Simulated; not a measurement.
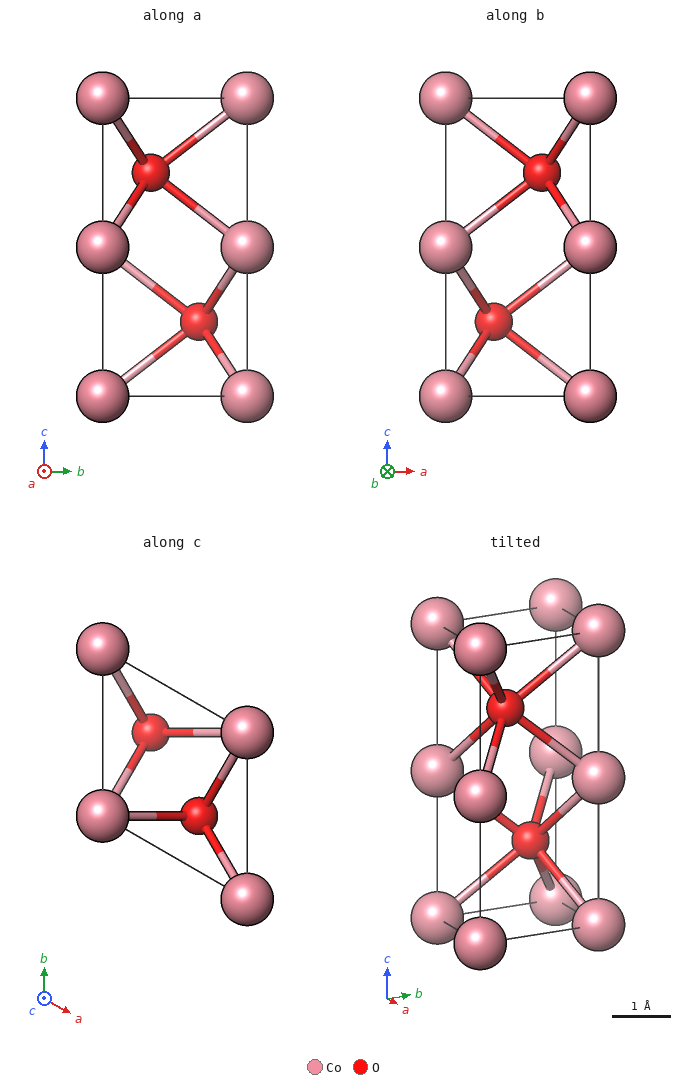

An orthographic ball-and-stick view of the structure, along the a axis, along the b axis, along the c axis and slightly off an axis. Lines trace the edges of the conventional unit cell.

Lattice parameters: a = 2.8910 Å, b = 2.8910 Å, c = 5.1617 Å, α = 90.000°, β = 90.000°, γ = 120.000°.

Q: Record the structure as a CIF with its space group and independent sites.

A:
```cif
data_structure
_symmetry_space_group_name_H-M 'P 63/m m c'
_symmetry_Int_Tables_number 194
_cell_length_a 2.8910
_cell_length_b 2.8910
_cell_length_c 5.1617
_cell_angle_alpha 90.000
_cell_angle_beta 90.000
_cell_angle_gamma 120.000
_cell_volume 37.36
loop_
_atom_site_label
_atom_site_type_symbol
_atom_site_symmetry_multiplicity
_atom_site_Wyckoff_symbol
_atom_site_fract_x
_atom_site_fract_y
_atom_site_fract_z
_atom_site_occupancy
Co1 Co 2 a 0.0000 0.0000 0.0000 1
O1 O 2 c 0.3333 0.6667 0.2500 1
```

The model was built from a structure type filled with these elements by a generator (whether the compound takes this form wasn't checked). The final geometry of a relaxation with DFT r2SCAN, scalar-relativistic, plane waves, PAW is shown.

Run time: the r2SCAN cell relaxation behind this (4 atoms in its input) needed 2.6 min (wall time) on 2 threads of Arm Neoverse V1, with a peak memory of 0.61 GiB. The command was `dft run input.yaml --threads 2 --pin off --max-ram 5120MiB --backend cpu --events-out ev --progress --plain --runs-dir out`. The host was shared with other jobs. The program was a development build.
